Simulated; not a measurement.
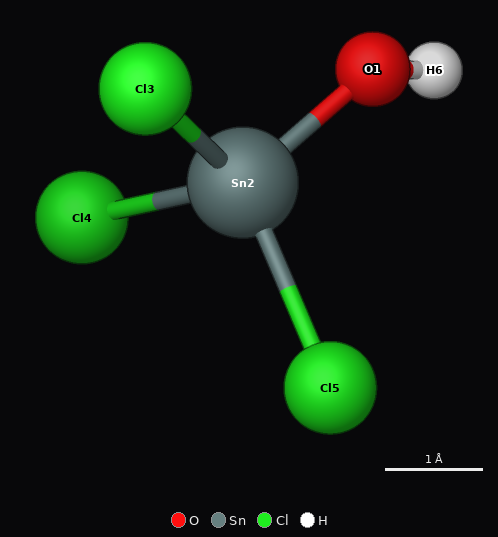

**Figure 1.** The structure as given in the input (ball-and-stick view, seen at a tilt; atoms are numbered from 1 in the order of the input). Sticks mark near contacts.

# Geometry relaxation of SnHCl₃O (charge +1)

System: SnHCl₃O, charge +1, multiplicity 2.
Method: HF/3-21G, UHF.

The geometry was optimised with HF/3-21G. Figures and captions count atoms from 1; the log counts them from 0 in places.

**Input**
```yaml
crystal:
  periodic: [false, false, false]
  atoms:
    - {symbol: O, position_ang: [-0.708542, 0.514980, 1.272193]}
    - {symbol: Sn, position_ang: [0.237486, -0.186614, -0.198521]}
    - {symbol: Cl, position_ang: [1.971262, -1.560799, 0.629088]}
    - {symbol: Cl, position_ang: [-1.178362, -1.479082, -1.600724]}
    - {symbol: Cl, position_ang: [1.180747, 1.543464, -1.524672]}
    - {symbol: H, position_ang: [-1.460292, 1.103950, 1.376536]}
basis:
  gaussian:
    orbitals: 3-21G.json
total_charge: 1
magnetization:
  spin_polarized: true
  initial_magnetization: 1
hamiltonian:
  xc: hf
relax: {}
```

Launch command:
```bash
dft run molecule.yaml --threads 1 --pin off --max-ram 3480MiB --events-out events.jsonl --progress --plain --runs-dir runs
```

**Log**
```
The last accepted step is kept in runs//last_step.txt (removed where the run ends without a failure and the disk answers)
Functional definition: HF
  name "HF"
  exchange = exact_x
  correlation = 0
1044 factors; integrals over basis functions are off by at most 1.2e-4 eV
mean field evaluation 1: about -202539.1032 eV, gradient 3.2e1 eV
mean field evaluation 2: about -202539.2068 eV, gradient 3.2e1 eV
mean field evaluation 4: about -202543.2131 eV, gradient 2.1e0 eV
mean field evaluation 8: about -202543.2159 eV, gradient 4.7e-1 eV
mean field evaluation 16: about -202544.2892 eV, gradient 1.4e-2 eV
mean field evaluation 32: about -202540.5942 eV, gradient 1.8e1 eV
mean field evaluation 64: about -202544.2612 eV, gradient 3.5e-2 eV
mean field evaluation 96: about -202544.2014 eV, gradient 6.2e-1 eV
mean field evaluation 128: about -202541.5654 eV, gradient 2.4e1 eV
mean field evaluation 160: about -202543.4067 eV, gradient 3.3e-1 eV
mean field evaluation 192: about -202543.3278 eV, gradient 4.1e-1 eV
mean field evaluation 224: about -202539.8945 eV, gradient 4.9e0 eV
mean field evaluation 256: about -202539.1421 eV, gradient 6.3e0 eV
mean field evaluation 288: about -202544.2444 eV, gradient 3.4e-1 eV
mean field evaluation 320: about -202543.1609 eV, gradient 5.7e-1 eV
mean field evaluation 352: about -202544.2648 eV, gradient 3.4e-2 eV
mean field evaluation 384: about -202544.3966 eV, gradient 1.3e-1 eV
mean field evaluation 416: about -202543.8518 eV, gradient 5.3e-1 eV
mean field evaluation 448: about -202544.2429 eV, gradient 2.4e-1 eV
mean field evaluation 480: about -202543.2278 eV, gradient 2.4e-2 eV
mean field evaluation 512: about -202524.0266 eV, gradient 3.0e1 eV
mean field -202544.66716669 eV, -7443.3792286696 hartree, gradient 5.9e-6 eV, S^2 0.755951; 5 other end points of the search recorded, 0 dependent functions left out
the calculation of the forces begins
reference -202544.66716669 eV, -7443.3792286696 hartree; 55, 54 occupied and 28, 29 virtual orbitals, 1044 factors
relax step   1: F+E_penalty+E_count = -202544.66716669 eV  Δ(F+E_penalty+E_count) = +0.000e0 eV  max|allowed force component| = 6.010e0 eV/Å  Δτ_max = 0.0000 Å  (847 SCF iters, accepted)
these checks for a lower state are left out or cut short: starts, cluster_reference, orbital_swaps, neighbouring_geometries, increment
1044 factors; integrals over basis functions are off by at most 1.2e-4 eV
mean field evaluation 544: about -202543.4101 eV, gradient 4.5e-2 eV
mean field -202545.71843919 eV, -7443.4178622214 hartree, gradient 6.2e-6 eV, S^2 0.754825; 1 other end points of the search recorded, 0 dependent functions left out
[... from here on the field's lines of each further geometry are left out, up to the last ...]
relax step   2: F+E_penalty+E_count = -202545.71843919 eV  Δ(F+E_penalty+E_count) = -1.051e0 eV  max|allowed force component| = 1.615e0 eV/Å  Δτ_max = 0.1946 Å  (133 SCF iters, accepted)
relax step   3: F+E_penalty+E_count = -202545.91062122 eV  Δ(F+E_penalty+E_count) = -1.922e-1 eV  max|allowed force component| = 4.052e-1 eV/Å  Δτ_max = 0.1847 Å  (66 SCF iters, accepted)
relax step   4: F+E_penalty+E_count = -202545.89575942 eV  Δ(F+E_penalty+E_count) = +1.486e-2 eV  max|allowed force component| = 1.450e0 eV/Å  Δτ_max = 0.0784 Å  (61 SCF iters, rejected (line search))
relax step   5: F+E_penalty+E_count = -202545.93789551 eV  Δ(F+E_penalty+E_count) = -2.727e-2 eV  max|allowed force component| = 6.431e-2 eV/Å  Δτ_max = 0.0387 Å  (59 SCF iters, accepted)
relax step   6: F+E_penalty+E_count = -202545.93923818 eV  Δ(F+E_penalty+E_count) = -1.343e-3 eV  max|allowed force component| = 4.446e-2 eV/Å  Δτ_max = 0.0300 Å  (58 SCF iters, accepted)
relax step   7: F+E_penalty+E_count = -202545.93941895 eV  Δ(F+E_penalty+E_count) = -1.808e-4 eV  max|allowed force component| = 3.382e-2 eV/Å  Δτ_max = 0.0107 Å  (50 SCF iters, accepted)
relax step   8: F+E_penalty+E_count = -202545.93958875 eV  Δ(F+E_penalty+E_count) = -1.698e-4 eV  max|allowed force component| = 1.340e-2 eV/Å  Δτ_max = 0.0198 Å  (63 SCF iters, accepted)
relax step   9: F+E_penalty+E_count = -202545.93960720 eV  Δ(F+E_penalty+E_count) = -1.845e-5 eV  max|allowed force component| = 6.651e-3 eV/Å  Δτ_max = 0.0036 Å  (54 SCF iters, accepted)
relax step  10: F+E_penalty+E_count = -202545.93961823 eV  Δ(F+E_penalty+E_count) = -1.103e-5 eV  max|allowed force component| = 5.130e-2 eV/Å  Δτ_max = 0.0322 Å  (92 SCF iters, accepted)
relax step  11: F+E_penalty+E_count = -202545.93967856 eV  Δ(F+E_penalty+E_count) = -6.033e-5 eV  max|allowed force component| = 2.869e-2 eV/Å  Δτ_max = 0.0042 Å  (53 SCF iters, accepted)
relax step  12: F+E_penalty+E_count = -202545.93968408 eV  Δ(F+E_penalty+E_count) = -5.523e-6 eV  max|allowed force component| = 2.615e-2 eV/Å  Δτ_max = 0.0007 Å  (49 SCF iters, accepted)
relax step  13: F+E_penalty+E_count = -202545.93976428 eV  Δ(F+E_penalty+E_count) = -8.020e-5 eV  max|allowed force component| = 4.644e-2 eV/Å  Δτ_max = 0.0312 Å  (90 SCF iters, accepted)
relax step  14: F+E_penalty+E_count = -202545.93965849 eV  Δ(F+E_penalty+E_count) = +1.058e-4 eV  max|allowed force component| = 4.115e-2 eV/Å  Δτ_max = 0.0104 Å  (63 SCF iters, rejected (line search))
relax step  15: F+E_penalty+E_count = -202545.93984990 eV  Δ(F+E_penalty+E_count) = -8.562e-5 eV  max|allowed force component| = 2.669e-3 eV/Å  Δτ_max = 0.0050 Å  (54 SCF iters, accepted)
relax step  16: F+E_penalty+E_count = -202545.93988021 eV  Δ(F+E_penalty+E_count) = -3.030e-5 eV  max|allowed force component| = 1.314e-2 eV/Å  Δτ_max = 0.0171 Å  (60 SCF iters, accepted)
relax step  17: F+E_penalty+E_count = -202545.93989253 eV  Δ(F+E_penalty+E_count) = -1.233e-5 eV  max|allowed force component| = 1.251e-2 eV/Å  Δτ_max = 0.0061 Å  (55 SCF iters, accepted)
the calculation of the forces begins
reference -202545.93990048 eV, -7443.4260007737 hartree; 55, 54 occupied and 28, 29 virtual orbitals, 1044 factors
relax step  18: F+E_penalty+E_count = -202545.93990048 eV  Δ(F+E_penalty+E_count) = -7.951e-6 eV  max|allowed force component| = 2.653e-3 eV/Å  Δτ_max = 0.0053 Å  (54 SCF iters, accepted)
1044 factors; integrals over basis functions are off by at most 1.2e-4 eV
mean field evaluation 768: about -202545.8160 eV, gradient 4.2e-1 eV
mean field evaluation 800: about -202535.8781 eV, gradient 2.2e1 eV
mean field evaluation 832: about -202541.3533 eV, gradient 1.9e0 eV
mean field evaluation 864: about -202541.8858 eV, gradient 1.7e0 eV
mean field evaluation 896: about -202542.5259 eV, gradient 4.7e0 eV
mean field evaluation 928: about -202545.9398 eV, gradient 6.4e-3 eV
```

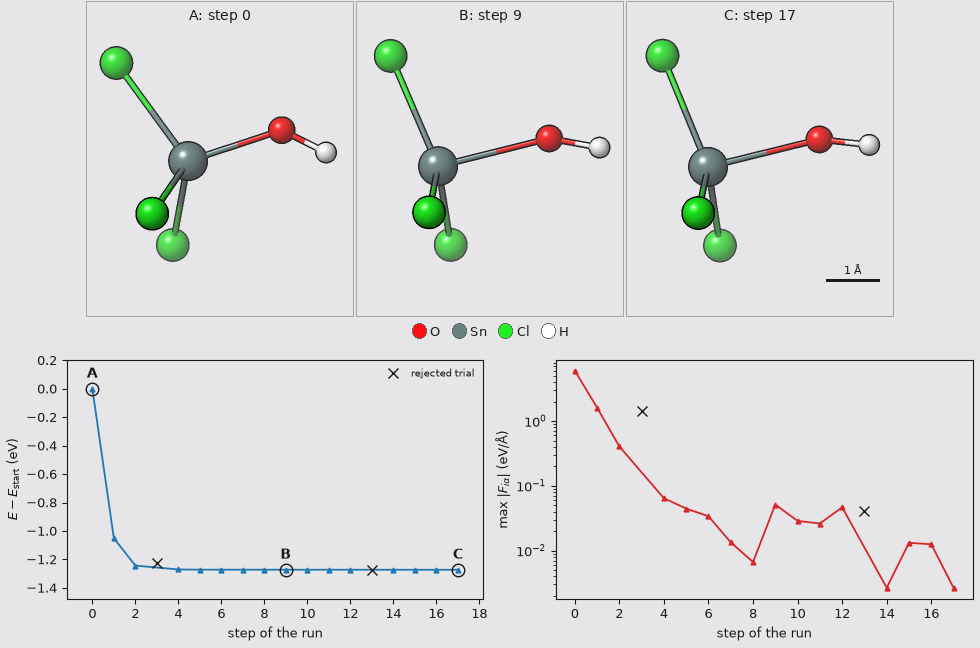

**Figure 2.** Frames of the relaxation (ball-and-stick view, seen at a tilt) above the curves, on which the letters mark them (the first geometry is step 0 here and step 1 in the log).

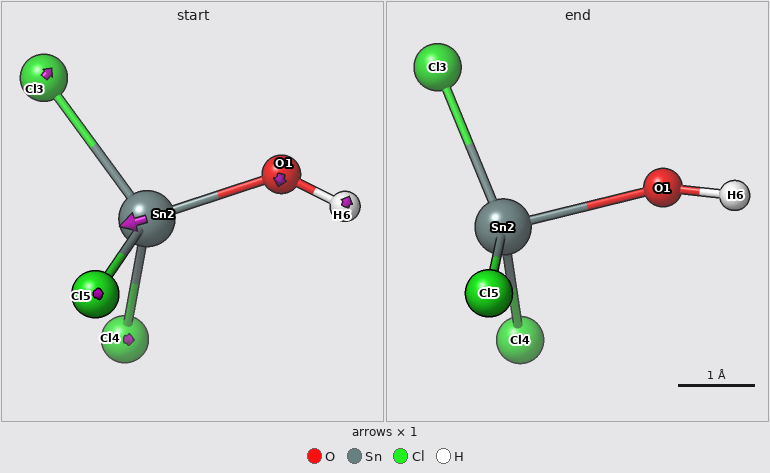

**Figure 3.** Before (left) and after (right) the relaxation, at one scale (ball-and-stick view, seen at a tilt). The pink arrows give the displacements, at true length. The energy falls by 1.273 eV in 17 geometry steps. The largest force component goes from 6 to 0.0027 eV/Å. The line search rejected the trial steps at points 3, 13 (counted from 0) and went back. Sn2 moves most after the best rigid fit: 0.40 Å. Largest moves by element: Sn 0.40 Å, O 0.19 Å, Cl 0.18 Å, H 0.16 Å. Among the contacts that change: O1–Sn2 1.884 → 2.190 Å, Sn2–Cl4 2.375 → 2.336 Å, O1–H6 0.961 → 0.993 Å, Sn2–Cl3 2.362 → 2.332 Å. Among the angles that change: Sn2–O1–H6 134.9° → 155.9°, O1–Sn2–Cl4 111.4° → 94.6°, O1–Sn2–Cl5 111.3° → 98.3°. (Atoms are counted from 1 in the order of the input.)

```
mean field -202545.93990048 eV, -7443.4260007737 hartree, gradient 7.2e-6 eV, S^2 0.754644; 3 other end points of the search recorded, 0 dependent functions left out
the calculation of the forces begins
reference -202545.93990048 eV, -7443.4260007737 hartree; 55, 54 occupied and 28, 29 virtual orbitals, 1044 factors
Total energy: -202545.93990048 eV, -7443.4260007737 hartree
Atom 0 at    -0.793397     0.483759     1.103660 Å, force    -0.001848     0.001919     0.001672 eV/Å
Atom 1 at     0.448290    -0.341469    -0.500539 Å, force    -0.000793     0.001087    -0.000954 eV/Å
Atom 2 at     1.961405    -1.537803     0.810114 Å, force     0.000669    -0.000351     0.001073 eV/Å
Atom 3 at    -1.312513    -1.476815    -1.533043 Å, force    -0.000748    -0.000324     0.000049 eV/Å
Atom 4 at     1.150505     1.672668    -1.453564 Å, force     0.000515     0.000322    -0.000089 eV/Å
Atom 5 at    -1.411992     1.135560     1.527271 Å, force     0.002205    -0.002653    -0.001751 eV/Å
Dipole moment:    -0.677848     0.585750     0.740617 e Å
```

**Trajectory as extended XYZ (Å, eV, eV/Å), 18 frames, from step=1 to step=18**
```
6
Properties=species:S:1:pos:R:3:forces:R:3 step=1 energy=-202544.66717
O    -0.7085    0.5150    1.2722   -2.0112   1.4701   3.7749
Sn    0.2375   -0.1866   -0.1985    4.4866  -3.3527  -6.0102
Cl    1.9713   -1.5608    0.6291   -0.3604   0.2758   0.2286
Cl   -1.1784   -1.4791   -1.6007   -0.1440   0.3618   0.5482
Cl    1.1807    1.5435   -1.5247   -0.3994   0.0339   0.5405
H    -1.4603    1.1039    1.3765   -1.5716   1.2111   0.9181
6
Properties=species:S:1:pos:R:3:forces:R:3 step=2 energy=-202545.71844
O    -0.7322    0.5340    1.2483   -0.5264   0.3961   0.5846
Sn    0.3533   -0.2738   -0.3284    1.0568  -0.7856  -1.6149
Cl    1.9902   -1.5768    0.6770    0.0960  -0.0830   0.3277
Cl   -1.2289   -1.4711   -1.5707   -0.2180   0.0746   0.2032
Cl    1.1600    1.5895   -1.4936   -0.1298   0.1872   0.2055
H    -1.5000    1.1340    1.4212   -0.2786   0.2107   0.2940
6
Properties=species:S:1:pos:R:3:forces:R:3 step=3 energy=-202545.91062
O    -0.7101    0.5194    1.1346   -0.4052   0.3119   0.2419
Sn    0.4531   -0.3481   -0.4648    0.2676  -0.2010  -0.3335
Cl    2.0113   -1.5959    0.7920   -0.3059   0.2454  -0.2581
Cl   -1.3607   -1.4670   -1.4883    0.3494   0.2032   0.1870
Cl    1.1225    1.7135   -1.4086   -0.1162  -0.3935   0.1715
H    -1.4739    1.1140    1.3890    0.2103  -0.1659  -0.0089
6
Properties=species:S:1:pos:R:3:forces:R:3 step=4 energy=-202545.89576 accepted=F
O    -0.7321    0.5372    1.1119    1.3761  -1.0673  -0.6356
Sn    0.4532   -0.3474   -0.4917    0.0706  -0.0521  -0.1151
Cl    1.9732   -1.5666    0.8143   -0.1487   0.1201  -0.1591
Cl   -1.3462   -1.4721   -1.5057    0.2149   0.1165   0.1008
Cl    1.1318    1.7011   -1.4265   -0.0628  -0.2397   0.0914
H    -1.4376    1.0837    1.4515   -1.4501   1.1225   0.7176
6
Properties=species:S:1:pos:R:3:forces:R:3 step=5 energy=-202545.93790
O    -0.7276    0.5333    1.1230   -0.0643   0.0492   0.0521
Sn    0.4616   -0.3542   -0.4831    0.0123  -0.0090  -0.0122
Cl    1.9912   -1.5798    0.7778    0.0106  -0.0083   0.0014
Cl   -1.3329   -1.4628   -1.4850   -0.0087  -0.0254  -0.0270
Cl    1.1254    1.6854   -1.4064    0.0235   0.0153  -0.0262
H    -1.4754    1.1138    1.4276    0.0267  -0.0217   0.0119
6
Properties=species:S:1:pos:R:3:forces:R:3 step=6 energy=-202545.93924
O    -0.7349    0.5391    1.1287    0.0445  -0.0339  -0.0380
Sn    0.4553   -0.3490   -0.4862   -0.0053   0.0045   0.0007
Cl    1.9830   -1.5733    0.7794    0.0020  -0.0017   0.0055
Cl   -1.3240   -1.4727   -1.5019    0.0038   0.0040  -0.0001
Cl    1.1382    1.6796   -1.4237   -0.0030  -0.0050  -0.0003
H    -1.4752    1.1123    1.4576   -0.0421   0.0321   0.0322
6
Properties=species:S:1:pos:R:3:forces:R:3 step=7 energy=-202545.93942
O    -0.7360    0.5400    1.1267    0.0327  -0.0248  -0.0338
Sn    0.4548   -0.3485   -0.4880   -0.0061   0.0047   0.0087
Cl    1.9796   -1.5708    0.7836   -0.0001   0.0001   0.0016
Cl   -1.3218   -1.4727   -1.5072    0.0009   0.0010   0.0012
Cl    1.1390    1.6776   -1.4292   -0.0008  -0.0013   0.0011
H    -1.4734    1.1104    1.4680   -0.0265   0.0203   0.0212
6
Properties=species:S:1:pos:R:3:forces:R:3 step=8 energy=-202545.93959
O    -0.7388    0.5422    1.1186   -0.0097   0.0075  -0.0038
Sn    0.4535   -0.3473   -0.4917   -0.0029   0.0020   0.0099
Cl    1.9734   -1.5660    0.7896   -0.0003   0.0003  -0.0022
Cl   -1.3190   -1.4752   -1.5137   -0.0005   0.0000   0.0010
Cl    1.1424    1.6756   -1.4359   -0.0001   0.0005   0.0009
H    -1.4692    1.1066    1.4869    0.0134  -0.0102  -0.0057
6
Properties=species:S:1:pos:R:3:forces:R:3 step=9 energy=-202545.93961
O    -0.7405    0.5433    1.1156   -0.0005   0.0001   0.0013
Sn    0.4531   -0.3471   -0.4905    0.0010  -0.0004  -0.0067
Cl    1.9742   -1.5666    0.7881    0.0017  -0.0013   0.0030
Cl   -1.3187   -1.4759   -1.5128   -0.0008   0.0003   0.0008
Cl    1.1430    1.6755   -1.4348   -0.0004   0.0006   0.0007
H    -1.4689    1.1067    1.4883   -0.0010   0.0008   0.0008
6
Properties=species:S:1:pos:R:3:forces:R:3 step=10 energy=-202545.93962
O    -0.7603    0.5179    1.1150   -0.0513   0.0419   0.0278
Sn    0.4538   -0.3461   -0.4905   -0.0001   0.0023  -0.0070
Cl    1.9777   -1.5622    0.7882    0.0012  -0.0001   0.0049
Cl   -1.3183   -1.4747   -1.5123   -0.0014   0.0007   0.0003
Cl    1.1442    1.6762   -1.4352    0.0006  -0.0005  -0.0006
H    -1.4548    1.1248    1.4887    0.0510  -0.0443  -0.0253
6
Properties=species:S:1:pos:R:3:forces:R:3 step=11 energy=-202545.93968
O    -0.7594    0.5186    1.1144   -0.0287   0.0210   0.0138
Sn    0.4537   -0.3455   -0.4918    0.0013   0.0007  -0.0024
Cl    1.9757   -1.5604    0.7905    0.0003   0.0004   0.0011
Cl   -1.3187   -1.4741   -1.5131    0.0001   0.0011   0.0006
Cl    1.1455    1.6758   -1.4375   -0.0002  -0.0013  -0.0002
H    -1.4543    1.1216    1.4914    0.0272  -0.0220  -0.0129
6
Properties=species:S:1:pos:R:3:forces:R:3 step=12 energy=-202545.93968
O    -0.7598    0.5181    1.1142   -0.0261   0.0190   0.0130
Sn    0.4539   -0.3454   -0.4919    0.0008   0.0011  -0.0022
Cl    1.9758   -1.5604    0.7905    0.0004   0.0004   0.0010
Cl   -1.3190   -1.4737   -1.5127    0.0001   0.0007   0.0000
Cl    1.1456    1.6760   -1.4375    0.0001  -0.0013  -0.0004
H    -1.4542    1.1215    1.4913    0.0248  -0.0199  -0.0115
6
Properties=species:S:1:pos:R:3:forces:R:3 step=13 energy=-202545.93976
O    -0.7803    0.4952    1.1082   -0.0442   0.0451   0.0291
Sn    0.4536   -0.3418   -0.4958   -0.0020  -0.0057   0.0010
Cl    1.9724   -1.5498    0.7976   -0.0032   0.0038  -0.0017
Cl   -1.3190   -1.4713   -1.5158    0.0044   0.0013  -0.0029
Cl    1.1522    1.6750   -1.4463   -0.0014  -0.0018  -0.0001
H    -1.4365    1.1286    1.5059    0.0464  -0.0427  -0.0255
6
Properties=species:S:1:pos:R:3:forces:R:3 step=14 energy=-202545.93966 accepted=F
O    -0.7798    0.4971    1.1103   -0.0201   0.0129   0.0120
Sn    0.4494   -0.3454   -0.4938    0.0159   0.0411  -0.0160
Cl    1.9718   -1.5447    0.7991    0.0196  -0.0255   0.0250
Cl   -1.3155   -1.4706   -1.5256   -0.0327  -0.0251  -0.0109
Cl    1.1492    1.6691   -1.4469    0.0011   0.0101  -0.0013
H    -1.4329    1.1304    1.5108    0.0163  -0.0136  -0.0089
6
Properties=species:S:1:pos:R:3:forces:R:3 step=15 energy=-202545.93985
O    -0.7813    0.4955    1.1080   -0.0013   0.0011   0.0016
Sn    0.4523   -0.3422   -0.4961   -0.0005   0.0014  -0.0015
Cl    1.9706   -1.5482    0.7994    0.0002   0.0000   0.0019
Cl   -1.3174   -1.4722   -1.5197   -0.0006  -0.0015  -0.0022
Cl    1.1511    1.6741   -1.4472   -0.0005  -0.0003   0.0001
H    -1.4330    1.1289    1.5094    0.0027  -0.0008   0.0001
6
Properties=species:S:1:pos:R:3:forces:R:3 step=16 energy=-202545.93988
O    -0.7903    0.4867    1.1052   -0.0103   0.0131   0.0091
Sn    0.4502   -0.3416   -0.4983   -0.0011   0.0043  -0.0031
Cl    1.9663   -1.5412    0.8055    0.0013  -0.0023   0.0040
Cl   -1.3151   -1.4732   -1.5271   -0.0031  -0.0041  -0.0026
Cl    1.1519    1.6723   -1.4520    0.0001   0.0018   0.0004
H    -1.4207    1.1329    1.5206    0.0129  -0.0128  -0.0080
6
Properties=species:S:1:pos:R:3:forces:R:3 step=17 energy=-202545.93989
O    -0.7897    0.4860    1.1050   -0.0125   0.0099   0.0055
Sn    0.4488   -0.3417   -0.5004    0.0015   0.0020   0.0017
Cl    1.9621   -1.5388    0.8091    0.0019  -0.0018   0.0000
Cl   -1.3136   -1.4761   -1.5313   -0.0014  -0.0007  -0.0003
Cl    1.1506    1.6728   -1.4528    0.0001   0.0003  -0.0007
H    -1.4159    1.1337    1.5243    0.0104  -0.0097  -0.0062
6
Properties=species:S:1:pos:R:3:forces:R:3 step=18 energy=-202545.93990
O    -0.7934    0.4838    1.1037   -0.0018   0.0019   0.0017
Sn    0.4483   -0.3415   -0.5005   -0.0008   0.0011  -0.0010
Cl    1.9614   -1.5378    0.8101    0.0007  -0.0004   0.0011
Cl   -1.3125   -1.4768   -1.5330   -0.0007  -0.0003   0.0000
Cl    1.1505    1.6727   -1.4536    0.0005   0.0003  -0.0001
H    -1.4120    1.1356    1.5273    0.0022  -0.0027  -0.0018
```

**Summary**

| quantity | value |
| --- | --- |
| outcome | converged |
| total energy | −7443.426001 hartree |
| basis functions | 83 |
| largest force | 0.004 eV/Å |
| ⟨S²⟩ | 0.755 |
| SCF solution under orbital rotations | stable |
| hardware | 1 thread of Arm Neoverse V1, 112 GiB of memory available, shared host |
| wall time | 4.1 min |
| peak memory | 0.53 GiB |
